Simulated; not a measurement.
# CH₅FGaNO (SMILES C[O][Ga]([NH2])[F]): what the fields show

Input

```
crystal:
  periodic: [false, false, false]
  atoms:
    - {symbol: C, position_ang: [-0.155061, -0.789049, -1.546068]}
    - {symbol: O, position_ang: [-0.265784, -1.308353, -0.243011]}
    - {symbol: Ga, position_ang: [-0.063390, -0.289171, 1.188141]}
    - {symbol: N, position_ang: [0.209383, 1.492144, 1.201561]}
    - {symbol: F, position_ang: [-0.254518, -1.116887, 2.712339]}
    - {symbol: H, position_ang: [-0.758058, 0.115899, -1.696881]}
    - {symbol: H, position_ang: [0.884236, -0.554515, -1.809078]}
    - {symbol: H, position_ang: [-0.513518, -1.546839, -2.248163]}
    - {symbol: H, position_ang: [0.540352, 1.983202, 0.388879]}
    - {symbol: H, position_ang: [0.459359, 1.962368, 2.055183]}
basis:
  gaussian: {orbitals: def2-TZVPP}
hamiltonian: {xc: pbe0, dispersion: d4}
output: {orbitals: {seedname: orbitals}}
```

Launched as:

```sh
dft run in.yaml --threads 4 --pin off --events-out ev --progress --plain --max-ram 10444MiB
```

Geometry: PBE0-D4/def2-TZVP.

These are results of an electronic-structure code, RKS PBE0-D4/def2-TZVPP, not measurements.

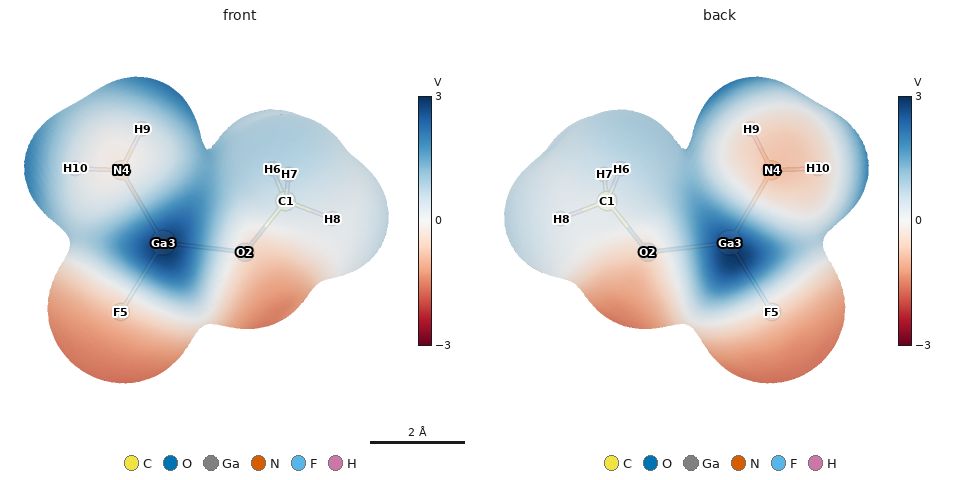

Figure 1. The molecular electrostatic potential painted on the density surface at 0.002 e/bohr³, seen from the front and from behind; red is negative and blue positive.

**Where is the surface potential most negative and most positive?**

The most negative region (about −1.6 V) lies over F5, the most positive (about +2.8 V) over Ga3.

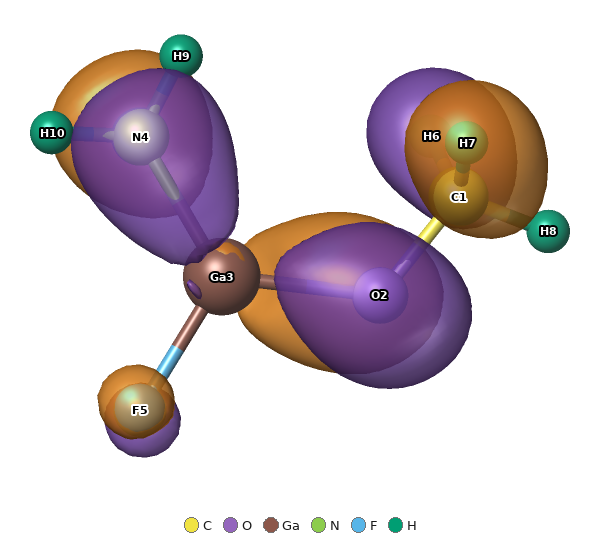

Figure 2. The HOMO−1 at ±0.1 Å⁻³ᐟ² (orange and purple are the two phases), seen across its widest extent.

**Where does this orbital lie, and at what energy?**

It lies mainly on O2 (about 40 %), N4 (about 20 %), Ga3 (about 10 %), C1 (about 10 %) and H6 (about 5 %). Its energy is −8.30 eV.

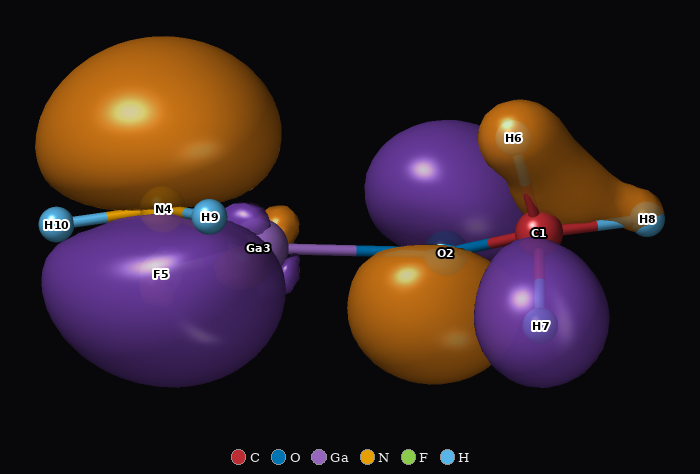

Figure 3. One frontier orbital at ±0.1 Å⁻³ᐟ² (orange and purple are the two phases), seen from one side.

**Which orbital is it: HOMO or LUMO?**

The HOMO, at −7.82 eV. It lies mainly on N4 (about 50 %), O2 (about 25 %) and Ga3 (about 10 %); largely a combination of lone pairs on N4 and O2.

Run time: the PBE0-D4/def2-TZVPP single point behind this (10 atoms in its input) needed 2.5 s of wall time on 4 threads of Arm Neoverse V2. The host was shared, so the time is rough. The program was a development build.
